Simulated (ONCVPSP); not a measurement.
Run report: Md, pseudopotential generation

- system: mendelevium (Md, Z = 101), core [Xe] 4f14 5d10 5f12, reference valence 6s2 6p6 6d1 7s1 (an ion of charge +1), valence charge 11.
- method: ONCV potential, PBE, scalar-relativistic, made with ONCVPSP 4.0.1

### The program's output (extracts)
```
ONCVPSP  (Optimized Norm-Conservinng Vanderbilt PSeudopotential)
scalar-relativistic version 4.0.1

#   n    l    f        energy (Ha)
    1    0    2.00    -5.3913218E+03
    2    0    2.00    -1.0463682E+03
    2    1    6.00    -8.3447531E+02
    3    0    2.00    -2.7205895E+02
    3    1    6.00    -2.1455664E+02
    3    2   10.00    -1.7230331E+02
    4    0    2.00    -7.3210021E+01
    4    1    6.00    -5.4536756E+01
    4    2   10.00    -3.8433873E+01
    4    3   14.00    -2.2254598E+01
    5    0    2.00    -1.7210825E+01
    5    1    6.00    -1.1212152E+01
    5    2   10.00    -5.6673908E+00
    5    3   12.00    -6.3033103E-01
    6    0    2.00    -2.6918539E+00
    6    1    6.00    -1.3037171E+00
    6    2    1.00    -2.7605825E-01
    7    0    1.00    -3.9106175E-01

Reference configufation results
  iterations    29
  all-electron total energy (Ha)   -3.56534591D+04

Begin loop to  construct optimized pseudo wave functions
and semi-local pseudopoentials for all angular momenta

   Wellstate for l =  0  n =  9
     eigenvalue =   3.2089
     asymptotic potential =   3.7089
     half-point radius =  3.5296

Calculating optimized projector #   1

 for l=   0

    Fraction of norm inside rc  0.985926
    Optimizing pswf for qcut=   6.39 a_B^-1,  ecut=  20.43 Ha
    Residual kinetic energy error=  1.31D-07 Ha

    Energy error per electron        Cutoff
         Ha          eV             Ha
         0.01000     0.27211        8.11
         0.00100     0.02721       11.90
         0.00010     0.00272       14.62
         0.00001     0.00027       16.66

Calculating optimized projector #   2

 for l=   0

    Fraction of norm inside rc  0.145325
    Optimizing pswf for qcut=   6.39 a_B^-1,  ecut=  20.43 Ha
    Residual kinetic energy error=  4.44D-07 Ha

    Energy error per electron        Cutoff
         Ha          eV             Ha
         0.01000     0.27211        7.02
         0.00100     0.02721       12.12
         0.00010     0.00272       15.33
         0.00001     0.00027       17.70

Calculating optimized projector #   3

 for l=   0

    Fraction of norm inside rc  0.114276
    Optimizing pswf for qcut=   6.39 a_B^-1,  ecut=  20.43 Ha
    Residual kinetic energy error=  6.14D-05 Ha

    Energy error per electron        Cutoff
         Ha          eV             Ha
         0.01000     0.27211       12.24
         0.00100     0.02721       16.55
         0.00010     0.00272       19.91
         0.00001     0.00027       29.33

   Wellstate for l =  1  n =  8
     eigenvalue =   1.1963
     asymptotic potential =   1.6963
     half-point radius =  3.9817

Calculating optimized projector #   1

 for l=   1

    Fraction of norm inside rc  0.548526
    Optimizing pswf for qcut=   6.30 a_B^-1,  ecut=  19.84 Ha
    Residual kinetic energy error=  6.95D-04 Ha

    Energy error per electron        Cutoff
         Ha          eV             Ha
         0.01000     0.27211       14.38
         0.00100     0.02721       19.21
         0.00010     0.00272       66.80
         0.00001     0.00027       85.65

Calculating optimized projector #   2

 for l=   1

    Fraction of norm inside rc  0.059567
    Optimizing pswf for qcut=   6.30 a_B^-1,  ecut=  19.84 Ha
    Residual kinetic energy error=  3.89D-04 Ha

    Energy error per electron        Cutoff
         Ha          eV             Ha
         0.01000     0.27211       12.64
         0.00100     0.02721       17.98
         0.00010     0.00272       29.87
         0.00001     0.00027       75.49

Calculating optimized projector #   1

 for l=   2

    Fraction of norm inside rc  0.667892
    Optimizing pswf for qcut=   6.20 a_B^-1,  ecut=  19.24 Ha
    Residual kinetic energy error=  2.50D-10 Ha

    Energy error per electron        Cutoff
         Ha          eV             Ha
         0.01000     0.27211        5.13
         0.00100     0.02721        7.17
         0.00010     0.00272        8.98
         0.00001     0.00027       10.50

Construct Vanderbilt / Kleinmman-Bylander projectors

B matrix Hermiticity error, ll=   0
   1   2    3.2883E-04
   1   3    9.0020E-04
   2   3   -2.3038E-04

  Orthonormal projector coefficients  1.4483E+01  3.4022E+00  4.9575E-01

B matrix Hermiticity error, ll=   1
   1   2   -3.1464E-04

  Orthonormal projector coefficients  1.0576E+01  1.3953E+00

Pseudoatom total energy  -38.781305

Diagnostic tests using Vanderbilt-Kleinman-Bylander pseudopotentials
  1 or more projectors used as specified by nproj input data

   l    rcore       rmatch      e in        delta e   norm test  slope test

   0   2.2545021   2.3229536  -2.6918539   0.0000014   1.0002331   1.0002153
   0   2.2545021   2.3229536  -0.3910617   0.0000009   1.0000299   1.0000254
   0   2.2545021   2.3229536   3.2089383  -0.0001210   1.0016703   1.0016703

   1   1.5558791   1.6031189  -1.3037171  -0.0000109   1.0001264   1.0001535
   1   1.5558791   1.6031189   1.1962829   0.0000015   1.0005264   1.0005264

   2   3.0587759   3.1516469  -0.2760582  -0.0000006   0.9999999   1.0000002

 Testing for bound ghosts
   n   l    E NL Schr. Eq   E Basis Diag.   E Cutoff

   1   0       -2.691853       -2.691839     52.30
   2   0       -0.391061       -0.383375     52.30

   2   1       -1.303728       -1.303154    124.73

   3   2       -0.276059       -0.275752     27.58

 Testing for highly-localized positive-energy ghosts
       l    <radius>/rc     E Basis Diag.   E Cutoff

       0        0.544314        3.324892     52.30  WARNING - GHOST(+)

       1        0.770237        5.623254    124.73  WARNING - GHOST(+)

Test configuration 0

   n   l     f        eae           eps        diff
   1   0  2.0000-5391.32184771
   2   0  2.0000-1046.36815970
   2   1  6.0000 -834.47530699
   3   0  2.0000 -272.05895224
   3   1  6.0000 -214.55664310
   3   2 10.0000 -172.30331087
   4   0  2.0000  -73.21002140
   4   1  6.0000  -54.53675626
   4   2 10.0000  -38.43387303
   4   3 14.0000  -22.25459840
   5   0  2.0000  -17.21082531
   5   1  6.0000  -11.21215156
   5   2 10.0000   -5.66739079
   5   3 12.0000   -0.63033103
   6   0  2.0000   -2.69185395   -2.69185258    1.36D-06
   6   1  6.0000   -1.30371713   -1.30372801   -1.09D-05
   6   2  1.0000   -0.27605825   -0.27605880   -5.54D-07
   7   0  1.0000   -0.39106175   -0.39106084    9.10D-07

    Total energies and differences
      AE_ref= -3.56534591D+04  AE_tst= -3.56534591D+04  dif=  0.00D+00
      PS_ref= -3.87813048D+01  PS_tst= -3.87813048D+01  dif=  7.11D-15
      PSP excitation error= -7.11D-15

Test configuration 1

   n   l     f        eae           eps        diff
   1   0  2.0000-5391.07245772
   2   0  2.0000-1046.11985491
   2   1  6.0000 -834.22701374
   3   0  2.0000 -271.81094293
   3   1  6.0000 -214.30863471
   3   2 10.0000 -172.05534185
   4   0  2.0000  -72.96193250
   4   1  6.0000  -54.28867114
   4   2 10.0000  -38.18580906
   4   3 14.0000  -22.00655905
   5   0  2.0000  -16.96279508
   5   1  6.0000  -10.96410187
   5   2 10.0000   -5.41938527
   5   3 12.0000   -0.38245576
   6   0  2.0000   -2.44360445   -2.43989497    3.71D-03
   6   1  6.0000   -1.05577740   -1.05361422    2.16D-03
   6   2  1.0000   -0.05513519   -0.05535676   -2.22D-04
   7   0  2.0000   -0.18286014   -0.18361914   -7.59D-04

    Total energies and differences
      AE_ref= -3.56534591D+04  AE_tst= -3.56537431D+04  dif= -2.84D-01
      PS_ref= -3.87813048D+01  PS_tst= -3.90659966D+01  dif= -2.85D-01
      PSP excitation error=  6.80D-04

Test configuration 2

   n   l     f        eae           eps        diff
   1   0  2.0000-5391.61655890
   2   0  2.0000-1046.66130710
   2   1  6.0000 -834.76843912
   3   0  2.0000 -272.35136125
   3   1  6.0000 -214.84904407
   3   2 10.0000 -172.59568741
   4   0  2.0000  -73.50254314
   4   1  6.0000  -54.82927772
   4   2 10.0000  -38.72636695
   4   3 14.0000  -22.54702442
   5   0  2.0000  -17.50327782
   5   1  6.0000  -11.50469298
   5   2 10.0000   -5.95999754
   5   3 12.0000   -0.92253817
   6   0  2.0000   -2.98498322   -2.99153689   -6.55D-03
   6   1  6.0000   -1.59456777   -1.59814533   -3.58D-03
   6   2  1.0000   -0.53521425   -0.53447289    7.41D-04

    Total energies and differences
      AE_ref= -3.56534591D+04  AE_tst= -3.56529524D+04  dif=  5.07D-01
      PS_ref= -3.87813048D+01  PS_tst= -3.82753379D+01  dif=  5.06D-01
      PSP excitation error=  7.48D-04

Test configuration 3

   n   l     f        eae           eps        diff
   1   0  2.0000-5392.01031795
   2   0  2.0000-1047.05572702
   2   1  6.0000 -835.16288792
   3   0  2.0000 -272.74335020
   3   1  6.0000 -215.24097703
   3   2 10.0000 -172.98791294
   4   0  2.0000  -73.89436975
   4   1  6.0000  -55.22113565
   4   2 10.0000  -39.11825577
   4   3 14.0000  -22.93866888
   5   0  2.0000  -17.89507337
   5   1  6.0000  -11.89692537
   5   2 10.0000   -6.35322908
   5   3 12.0000   -1.31483222
   6   0  2.0000   -3.38007609   -3.40296206   -2.29D-02
   6   1  6.0000   -1.97898651   -1.99314021   -1.42D-02

    Total energies and differences
      AE_ref= -3.56534591D+04  AE_tst= -3.56522548D+04  dif=  1.20D+00
      PS_ref= -3.87813048D+01  PS_tst= -3.75769875D+01  dif=  1.20D+00
      PSP excitation error= -4.81D-05

Test configuration 4

   n   l     f        eae           eps        diff
   1   0  2.0000-5391.56216232
   2   0  2.0000-1046.59469167
   2   1  6.0000 -834.70180023
   3   0  2.0000 -272.27599804
   3   1  6.0000 -214.77360002
   3   2 10.0000 -172.52029978
   4   0  2.0000  -73.42856459
   4   1  6.0000  -54.75544549
   4   2 10.0000  -38.65236774
   4   3 14.0000  -22.47211936
   5   0  2.0000  -17.42923916
   5   1  6.0000  -11.43166101
   5   2 10.0000   -5.88626203
   5   3 12.0000   -0.83069979
   6   0  1.0000   -2.88110161   -2.94392974   -6.28D-02
   6   1  6.0000   -1.45864152   -1.48774431   -2.91D-02
   6   2  1.0000   -0.35558646   -0.36485362   -9.27D-03
   7   0  2.0000   -0.44077257   -0.44669618   -5.92D-03

    Total energies and differences
      AE_ref= -3.56534591D+04  AE_tst= -3.56510920D+04  dif=  2.37D+00
      PS_ref= -3.87813048D+01  PS_tst= -3.63817117D+01  dif=  2.40D+00
      PSP excitation error= -3.25D-02
```

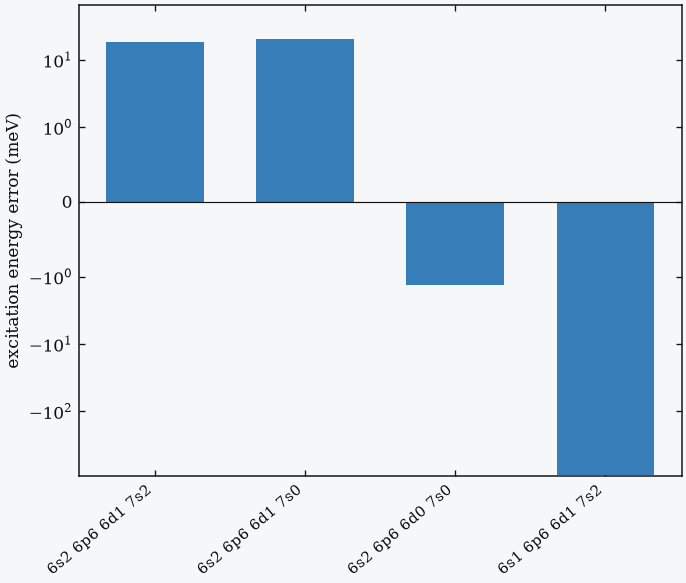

Fig. 1: Errors, all-electron minus pseudo, of the energies of valence configurations relative to the unpolarised reference 6s2 6p6 6d1 7s1.

- Worst configuration: 6s1 6p6 6d1 7s2 (charge +1): the error is -884 meV on an all-electron energy of +64.41 eV relative to the reference, or 1.4 %.
- Errors in meV: 6s2 6p6 6d1 7s2: +19; 6s2 6p6 6d1 7s0: +20; 6s2 6p6 6d0 7s0: -1.3; 6s1 6p6 6d1 7s2: -884.

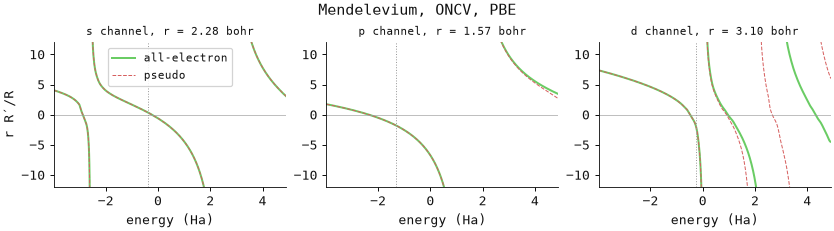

Fig. 2: Logarithmic derivatives r R′/R at the test radius against energy, all-electron atom (solid) and pseudo-atom (dashed). Here R(r) is the radial function. The dotted line marks the reference energy of the channel. Not drawn: f: not judged.

- Poles, where the radial function vanishes at the test radius: s: all-electron at -2.6 and 2.6 Ha, pseudo at -2.6 and 2.6 Ha; p: all-electron at 1.5 Ha, pseudo at 1.5 Ha; d: all-electron at 0.1 and 2.6 Ha, pseudo at 0.0, 2.0 and 3.9 Ha.
- Zeros of the logarithmic derivative: s: all-electron -2.9 and -0.2 Ha, pseudo -2.9 and -0.2 Ha; p: all-electron -2.4 Ha, pseudo -2.4 Ha; d: all-electron -0.5, 1.0 and 4.3 Ha, pseudo -0.5, 0.9 and 2.7 Ha.

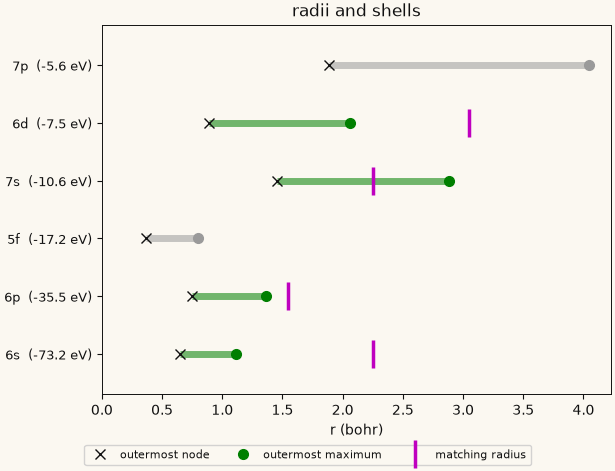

Fig. 3: Outer shells of the all-electron reference atom: each bar runs from the outermost node (or the nucleus) to the outermost maximum of u(r); the tick is the radius chosen for the pseudo-wave. Shells without a tick have no pseudo-wave of their own. Levels, nodes and maxima are from ld1.x, scalar-relativistic.

- Radii against the shells: 6s: 2.25 bohr, outside the maximum; 6p: 1.55 bohr, outside the maximum; 7s: 2.25 bohr, between node and maximum; 6d: 3.05 bohr, outside the maximum.

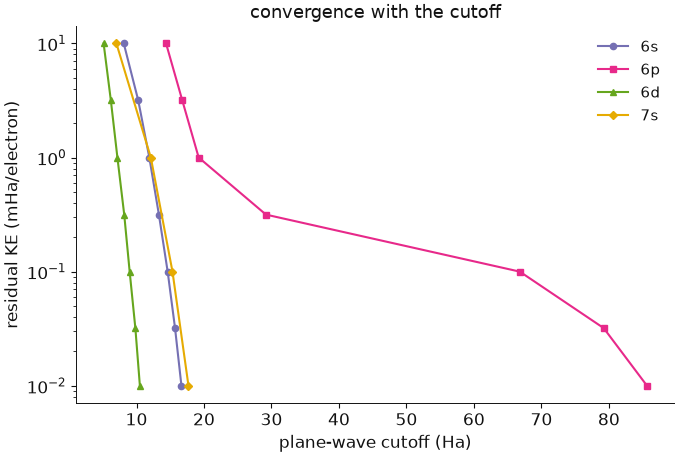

Fig. 4: Residual kinetic energy of the pseudo-waves (the first of each channel, and further valence shells) beyond the plane-wave cutoff, as the generator prints it.

- Cutoffs for the occupied states: 19 Ha for 1 mHa and 67 Ha for 0.1 mHa per electron. The first is set by 6p.
- Cutoffs for 1 mHa per electron: 6p: 19 Ha; 7s: 12 Ha; 6s: 12 Ha; 6d: 7.2 Ha.
- Hardest wave at 1 mHa per electron: 6p, with rc = 1.55 bohr and qcut = 6.3 1/bohr. The optimisation minimises, but can't always remove, the kinetic energy above qcut²/2 = 19.8 Ha, and a larger rc would as a rule soften the wave at some cost in transferability.

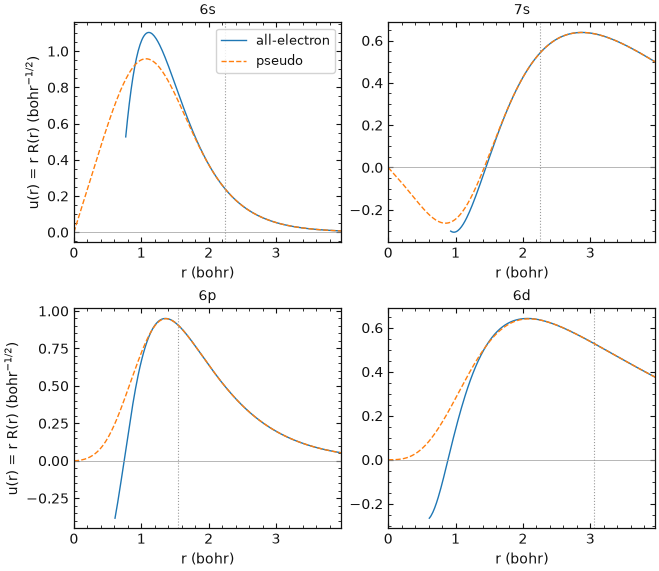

Fig. 5: Partial waves u(r) = r R(r), all-electron (solid) and pseudo (dashed). Dotted lines mark the matching radii. The innermost oscillations of some all-electron curves aren't drawn. Pseudo-waves: 6s has no node; 7s has a node at about 1.4 bohr; 6p has no node; 6d has no node. A node in 7s is expected, since a lower shell of the same l is also in the valence and the two must stay orthogonal.

### Input
```
# ATOM AND REFERENCE CONFIGURATION
# atsym  z   nc   nv     iexc    psfile
  Md 101.00   14    4        4      upf
#
#   n    l    f
    1    0    2.00
    2    0    2.00
    2    1    6.00
    3    0    2.00
    3    1    6.00
    3    2   10.00
    4    0    2.00
    4    1    6.00
    4    2   10.00
    4    3   14.00
    5    0    2.00
    5    1    6.00
    5    2   10.00
    5    3   12.00
    6    0    2.00
    6    1    6.00
    6    2    1.00
    7    0    1.00
#
# PSEUDOPOTENTIAL AND OPTIMIZATION
# lmax
    2
#
#   l,   rc,      ep,       ncon, nbas, qcut
    0    2.25    0.00    4    7    6.40
    1    1.55    0.00    4    8    6.30
    2    3.05    0.00    3    8    6.20
#
# LOCAL POTENTIAL
# lloc, lpopt,  rc(5),   dvloc0
    4    5    1.20    4.00
#
# VANDERBILT-KLEINMAN-BYLANDER PROJECTORs
# l, nproj, debl
    0    3    3.60
    1    2    2.50
    2    1    3.40
#
# MODEL CORE CHARGE
# icmod, fcfact, rcfact
    0    0.00    0.00
#
# LOG DERIVATIVE ANALYSIS
# epsh1, epsh2, depsh
   -4.00    5.00    0.02
#
# OUTPUT GRID
# rlmax, drl
    6.00    0.01
#
# TEST CONFIGURATIONS
# ncnf
    4
# nvcnf
#   n    l    f
    4
    6    0    2.00
    6    1    6.00
    6    2    1.00
    7    0    2.00
#
    4
    6    0    2.00
    6    1    6.00
    6    2    1.00
    7    0    0.00
#
    4
    6    0    2.00
    6    1    6.00
    6    2    0.00
    7    0    0.00
#
    4
    6    0    1.00
    6    1    6.00
    6    2    1.00
    7    0    2.00
#
```

Command:
```bash
oncvpsp.x < Md.dat > Md.out
```

### Results in brief

- outcome: generated
- cutoffs needed: 19 Ha and 67 Ha (the cutoffs at which the residual kinetic energy of the hardest occupied pseudo-wave falls to 1 and 0.1 mHa per electron)
- ghost test: no bound ghost flagged; GHOST(+) flagged for s at 90.5 eV, p at 153.0 eV
- largest excitation error: -884 meV (all-electron minus pseudo) for 6s1 6p6 6d1 7s2, out of 4 test configurations
- range over which the phases arctan(r R′/R) at the test radius agree within 0.05 rad (a looser test near the poles than one of phase shifts): s: over the whole range computed; p: up to about 4.7 Ha; d: up to about 0.6 Ha; f: not judged, local potential alone
- hardware: 1 CPU thread, shared host
- wall time: 8.2 s

### Notes

An excitation error of 884 meV in its own tests makes this a poorly transferable potential. The open f shell is frozen into the core, so the potential fits one valence alone and carries no f magnetism.
